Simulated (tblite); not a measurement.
## Geometry relaxation, with input and output: CH₅O₃Zn₂

CH₅O₃Zn₂, multiplicity 2, computed with GFN2-xTB geometry optimisation, gas phase (tblite 0.8.0).

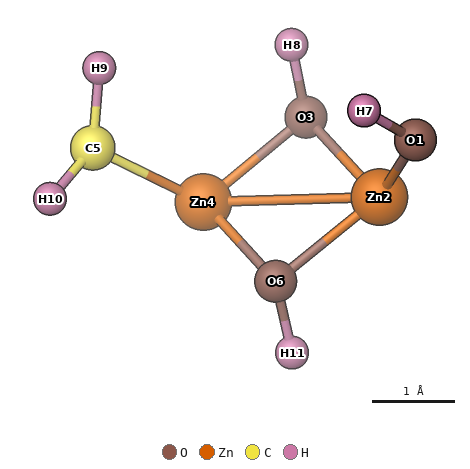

*The structure as given in the input (ball-and-stick view, seen at a tilt; atoms are numbered from 1 in the order of the input). Sticks mark near contacts.*

Bond lengths as drawn: C–H 1.03 Å, C–Zn 1.68 Å, H–O 0.98 Å, O–Zn 1.60 to 1.68 Å and Zn–Zn 2.33 Å.

## Key numbers

- outcome: converged
- total energy: −488.0449 eV
- hardware: 1 CPU thread, shared host
- wall time: 2 s
- peak memory: 0.17 GiB

## Input file
```
{"job": {"kind": "relax", "xc": "GFN2-xTB", "basis": "xTB"}, "charge": 0, "multiplicity": 2}
O     -0.858982    -2.563004    -0.143634
Zn    -1.545903    -1.759101    -1.343309
O     -0.891706    -0.238797    -1.624614
Zn    -2.341479     0.427526    -1.246993
C     -2.312315     1.410095     0.112898
O     -2.990204    -1.058664    -0.993801
H     -0.826841    -2.239917     0.778561
H     -0.176946    -0.008165    -0.989578
H     -1.407426     1.493393     0.592327
H     -3.145117     1.364455     0.720452
H     -3.684687    -1.303555    -1.635514
```

The first line tells a small driver script what to run in tblite; the rest is the geometry in Å.

Command:
```bash
OMP_NUM_THREADS=1 python <driver script> task.json out
```

## What the program printed
```
step      E/eV     max force
  0    -484.41793    5.258
  1    -485.60836    2.863
  2    -486.54675    1.634
  3    -486.89437    0.976
  4    -487.00679    0.823
  5    -487.07587    0.817
  6    -487.14326    0.827
  7    -487.20768    0.718
  8    -487.26404    0.753
  9    -487.31082    0.724
 10    -487.35483    0.563
 11    -487.38289    0.361
 12    -487.40846    0.383
 13    -487.43210    0.514
 14    -487.46008    0.570
 15    -487.49472    0.615
 16    -487.51648    0.419
 17    -487.53566    0.363
 18    -487.54225    0.261
 19    -487.55110    0.290
 20    -487.56588    0.431
 21    -487.57708    0.357
 22    -487.58745    0.263
 23    -487.59453    0.293
 24    -487.60289    0.278
 25    -487.61501    0.476
 26    -487.62996    0.633
 27    -487.64826    0.527
 28    -487.66438    0.385
 29    -487.67673    0.386
 30    -487.68973    0.449
 31    -487.70455    0.547
 32    -487.71763    0.596
 33    -487.72831    0.645
 34    -487.73843    0.483
 35    -487.74590    0.233
 36    -487.75470    0.282
 37    -487.76473    0.340
 38    -487.77175    0.282
 39    -487.78103    0.224
 40    -487.78727    0.158
 41    -487.79014    0.260
 42    -487.79315    0.228
 43    -487.79733    0.172
 44    -487.80561    0.199
 45    -487.81198    0.265
 46    -487.81702    0.182
 47    -487.82046    0.289
 48    -487.82354    0.256
 49    -487.82723    0.301
 50    -487.83362    0.318
 51    -487.84227    0.180
 52    -487.84443    0.583
 53    -487.84955    0.202
 54    -487.85210    0.168
 55    -487.85662    0.143
 56    -487.85976    0.149
 57    -487.86372    0.147
 58    -487.86649    0.155
 59    -487.86903    0.189
 60    -487.87152    0.301
 61    -487.87511    0.256
 62    -487.87901    0.217
 63    -487.88352    0.228
 64    -487.88514    0.217
 65    -487.88894    0.321
 66    -487.89310    0.132
 67    -487.89930    0.241
 68    -487.90680    0.307
 69    -487.90960    0.242
 70    -487.91281    0.155
 71    -487.91517    0.172
 72    -487.92363    0.229
 73    -487.92900    0.484
 74    -487.94037    0.336
 75    -487.94809    0.298
 76    -487.95076    0.325
 77    -487.95510    0.237
 78    -487.95676    0.196
 79    -487.95897    0.121
 80    -487.96522    0.143
 81    -487.97171    0.161
 82    -487.97855    0.193
 83    -487.98372    0.243
 84    -487.98872    0.257
 85    -487.99293    0.252
 86    -487.99749    0.209
 87    -488.00340    0.554
 88    -488.00672    0.215
 89    -488.01014    0.191
 90    -488.01615    0.234
 91    -488.01933    0.141
 92    -488.02205    0.124
 93    -488.02388    0.207
 94    -488.02542    0.179
 95    -488.02749    0.186
 96    -488.02876    0.084
 97    -488.02989    0.059
 98    -488.03039    0.057
 99    -488.03130    0.070
100    -488.03194    0.092
101    -488.03242    0.095
102    -488.03280    0.084
103    -488.03334    0.067
104    -488.03456    0.066
105    -488.03668    0.093
106    -488.03944    0.108
107    -488.04154    0.075
108    -488.04214    0.090
109    -488.04276    0.073
110    -488.04297    0.053
111    -488.04328    0.035
112    -488.04339    0.042
113    -488.04358    0.041
114    -488.04373    0.030
115    -488.04388    0.028
116    -488.04399    0.039
117    -488.04409    0.030
118    -488.04417    0.023
119    -488.04422    0.013
120    -488.04425    0.014
121    -488.04426    0.013
122    -488.04429    0.014
123    -488.04433    0.018
124    -488.04438    0.023
125    -488.04444    0.023
126    -488.04450    0.017
127    -488.04454    0.013
128    -488.04457    0.016
129    -488.04461    0.017
130    -488.04463    0.013
131    -488.04465    0.009
132    -488.04466    0.009
133    -488.04467    0.010
134    -488.04468    0.009
135    -488.04469    0.010
136    -488.04471    0.013
137    -488.04474    0.019
138    -488.04479    0.023
139    -488.04485    0.021
140    -488.04488    0.012
141    -488.04490    0.006
```

## Trajectory as extended XYZ (Å, eV, eV/Å), 9 of the 30 frames kept, from step=0 to step=141
```
11
Properties=species:S:1:pos:R:3:forces:R:3 step=0 energy=-484.41793
O    -0.8590   -2.5630   -0.1436    1.3770  -1.3700   2.3260
Zn   -1.5459   -1.7591   -1.3433    1.1840  -2.4660  -0.6190
O    -0.8917   -0.2388   -1.6246    4.5450   0.9180  -1.2670
Zn   -2.3415    0.4275   -1.2470   -1.5520   1.4010  -4.3230
C    -2.3123    1.4101    0.1129   -0.6350   3.5230   2.6640
O    -2.9902   -1.0587   -0.9938   -4.7960  -2.1080  -0.4460
H    -0.8268   -2.2399    0.7786   -0.2410  -0.2810  -0.9750
H    -0.1769   -0.0082   -0.9896   -0.1110  -0.1860  -0.7290
H    -1.4074    1.4934    0.5923    1.6500   0.4320   1.3210
H    -3.1451    1.3645    0.7205   -1.2530   0.2570   1.5230
H    -3.6847   -1.3036   -1.6355   -0.1700  -0.1190   0.5270
11
Properties=species:S:1:pos:R:3:forces:R:3 step=20 energy=-487.56588
O    -0.6609   -2.7925    0.0215   -0.0080  -0.1230   0.4130
Zn   -1.4424   -1.8625   -1.1860   -0.0680   0.1550  -0.0610
O    -0.6976   -0.2302   -1.7223    0.3720   0.0530   0.0720
Zn   -2.4143    0.6558   -1.3637   -0.0200  -0.0140   0.1160
C    -2.3956    1.5788    0.3430   -0.0380   0.0030  -0.0390
O    -3.1713   -1.1459   -1.5542    0.1230  -0.0260   0.1840
H    -0.8866   -2.5474    0.9261    0.0320  -0.1480  -0.3620
H     0.1902    0.0305   -1.4372   -0.3010  -0.0590  -0.2230
H    -1.4415    1.7683    0.8012    0.0010   0.0760  -0.0040
H    -3.2335    1.6397    1.0094   -0.0780   0.0620   0.0050
H    -4.0282   -1.5703   -1.6110   -0.0140   0.0210  -0.1010
11
Properties=species:S:1:pos:R:3:forces:R:3 step=35 energy=-487.74590
O    -0.6995   -3.0674   -0.0062    0.0160   0.1110  -0.0690
Zn   -1.3231   -1.8742   -1.1054    0.0330  -0.1130   0.1410
O    -0.6704   -0.2368   -1.7276    0.0890   0.1040   0.0090
Zn   -2.3810    0.6110   -1.1712    0.0420   0.0700   0.0500
C    -2.4823    1.6859    0.4335   -0.0090   0.0750  -0.0810
O    -3.1177   -1.1737   -1.2367    0.1560  -0.0930   0.0080
H    -0.9929   -2.9279    0.8952   -0.0380  -0.0800  -0.1000
H     0.2242    0.0744   -1.9050   -0.1950  -0.1280   0.0150
H    -1.5816    2.0903    0.8530    0.0660   0.0830   0.0760
H    -3.3695    1.9056    0.9940   -0.0610   0.0080  -0.0090
H    -3.7878   -1.5630   -1.7969   -0.1010  -0.0370  -0.0390
11
Properties=species:S:1:pos:R:3:forces:R:3 step=55 energy=-487.85662
O    -0.5196   -3.1697   -0.0359   -0.1390  -0.0340  -0.0010
Zn   -1.2300   -1.9519   -1.0145    0.0660   0.0810  -0.0550
O    -0.6467   -0.2681   -1.6316    0.0110   0.0140  -0.0630
Zn   -2.2642    0.5668   -0.8975    0.0310   0.0640   0.0510
C    -2.5599    1.9380    0.4389   -0.0370   0.0690   0.0050
O    -3.0244   -1.2582   -0.9796    0.0710   0.0430  -0.0020
H    -1.1749   -3.5817    0.5275    0.1000  -0.0790   0.0050
H     0.1185   -0.0022   -2.1481   -0.0180  -0.0340   0.1020
H    -1.7654    2.5250    0.8645    0.0130  -0.0100  -0.0390
H    -3.5287    2.1915    0.8297   -0.0030  -0.0100  -0.0100
H    -3.5863   -1.4653   -1.7267   -0.0950  -0.1040   0.0070
11
Properties=species:S:1:pos:R:3:forces:R:3 step=70 energy=-487.91281
O    -0.5156   -3.1878   -0.0965   -0.0400  -0.1240  -0.0840
Zn   -1.2501   -1.9602   -1.0481   -0.0360  -0.0060   0.0760
O    -0.6058   -0.2744   -1.5011    0.0440   0.0850  -0.0360
Zn   -2.2456    0.6122   -0.9013    0.0220  -0.0530   0.0060
C    -2.5863    2.0919    0.3050   -0.0090  -0.0360   0.0820
O    -3.0089   -1.2126   -0.9742   -0.0210   0.0220  -0.0270
H    -1.0489   -3.9368    0.1659    0.0390   0.0570   0.0050
H     0.2593   -0.0051   -1.8189   -0.0250  -0.0170   0.0470
H    -1.8150    2.7007    0.7469   -0.0450  -0.0460  -0.1200
H    -3.5590    2.2595    0.7292   -0.0180   0.0630  -0.0090
H    -3.8057   -1.5631   -1.3800    0.0880   0.0560   0.0590
11
Properties=species:S:1:pos:R:3:forces:R:3 step=90 energy=-488.01615
O    -0.4528   -3.5770   -0.7844    0.0230   0.0250  -0.0320
Zn   -1.2265   -2.0438   -0.8239   -0.0810   0.0000  -0.0310
O    -0.5183   -0.3323   -0.9621   -0.0200  -0.0570   0.0370
Zn   -2.1868    0.6012   -0.5819    0.0860   0.0130   0.0360
C    -2.7115    2.3528    0.0465   -0.1400  -0.0320  -0.0500
O    -2.9244   -1.1927   -0.6090   -0.1990  -0.1150   0.0440
H    -0.9596   -4.3815   -0.8542   -0.0620  -0.0190   0.0280
H     0.4028   -0.1294   -1.1209    0.1090   0.1130  -0.0180
H    -2.0563    3.1929    0.1670    0.0900   0.0030  -0.0110
H    -3.7362    2.5891    0.2676   -0.0200   0.0240   0.0240
H    -3.8121   -1.5551   -0.5181    0.2130   0.0440  -0.0270
11
Properties=species:S:1:pos:R:3:forces:R:3 step=110 energy=-488.04297
O    -0.5358   -3.6073   -1.1118    0.0140   0.0050  -0.0050
Zn   -1.1626   -2.0405   -0.7958   -0.0020   0.0090  -0.0040
O    -0.4445   -0.3197   -0.7144   -0.0080  -0.0090   0.0090
Zn   -2.1373    0.5566   -0.3102   -0.0160  -0.0120  -0.0150
C    -2.7607    2.3733   -0.0966   -0.0190   0.0040  -0.0180
O    -2.8497   -1.2558   -0.4052    0.0510   0.0140   0.0000
H    -1.1466   -4.3399   -1.1455   -0.0210  -0.0080   0.0070
H     0.4628   -0.0423   -0.8510    0.0220  -0.0040  -0.0020
H    -2.1123    3.2285   -0.1347    0.0240   0.0020   0.0080
H    -3.7931    2.6353    0.0392   -0.0280   0.0000   0.0160
H    -3.7018   -1.6639   -0.2473   -0.0190   0.0010   0.0040
11
Properties=species:S:1:pos:R:3:forces:R:3 step=125 energy=-488.04444
O    -0.5441   -3.6198   -1.0946   -0.0020   0.0000  -0.0030
Zn   -1.1447   -2.0377   -0.8005    0.0080  -0.0010  -0.0020
O    -0.4377   -0.3115   -0.7369   -0.0090  -0.0060  -0.0010
Zn   -2.1458    0.5597   -0.3565    0.0060  -0.0080  -0.0010
C    -2.7701    2.3700   -0.0896    0.0000  -0.0040   0.0000
O    -2.8321   -1.2593   -0.4176   -0.0190   0.0130   0.0020
H    -1.1746   -4.3370   -1.0972   -0.0010   0.0000   0.0040
H     0.4671   -0.0307   -0.8832    0.0150   0.0030  -0.0010
H    -2.1106    3.2179   -0.0993   -0.0060   0.0130   0.0020
H    -3.7976    2.6332    0.0812    0.0030  -0.0030   0.0010
H    -3.6916   -1.6605   -0.2789    0.0060  -0.0060  -0.0020
11
Properties=species:S:1:pos:R:3:forces:R:3 step=141 energy=-488.04490
O    -0.5515   -3.6293   -1.0707   -0.0040   0.0010  -0.0010
Zn   -1.1426   -2.0354   -0.8223   -0.0020   0.0020   0.0040
O    -0.4310   -0.3094   -0.7785    0.0030  -0.0030  -0.0020
Zn   -2.1307    0.5666   -0.3768   -0.0020   0.0040  -0.0010
C    -2.7701    2.3653   -0.0673   -0.0010  -0.0010  -0.0010
O    -2.8284   -1.2472   -0.4403    0.0000   0.0000   0.0010
H    -1.1837   -4.3436   -1.0243    0.0020   0.0030  -0.0010
H     0.4749   -0.0300   -0.9226    0.0020  -0.0050   0.0010
H    -2.1262    3.2253   -0.0644   -0.0010   0.0010  -0.0010
H    -3.8004    2.6076    0.1171   -0.0010  -0.0010   0.0010
H    -3.6922   -1.6457   -0.3229    0.0040   0.0000  -0.0010
```

Hardware: one thread of Arm Neoverse N1. The machine was shared with other jobs.
